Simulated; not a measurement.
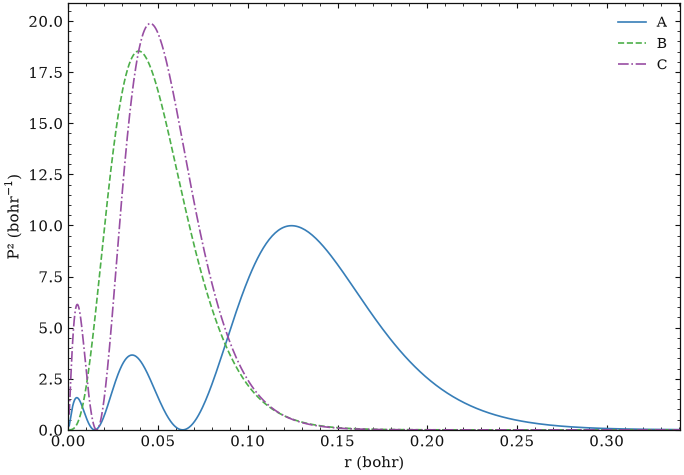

Am⁸³⁺ (Z = 95, 12 electrons) in the configuration [Ne] 3s2. Theory: scalar-relativistic Kohn-Sham, LDA (Slater exchange, Perdew-Wang correlation), spin-polarised, spherical densities, finite nucleus (computed with the in-house radial solver).

```
Z 95
configuration [Ne] 3s2 3p0 4s0
relativity scalar-relativistic
functional lda,pw
spin polarised
nucleus finite rms 5.9048 fm
c 137.035999084
```

The plot shows the radial probability densities P² of 2s, 2p and 3s.

> Which curve belongs to which orbital?

A is 3s; B is 2p; C is 2s. 2p: outer maximum at 0.0393 bohr, ⟨r⟩ = 0.0505 bohr, 0 nodes, eigenvalue −27.60 keV; 2s: outer maximum at 0.0457 bohr, ⟨r⟩ = 0.0540 bohr, 1 node, eigenvalue −31.79 keV; 3s: outer maximum at 0.124 bohr, ⟨r⟩ = 0.131 bohr, 2 nodes, eigenvalue −12.98 keV.

Run time: the run behind this took 0.11 s of wall time on one thread (processor not recorded).
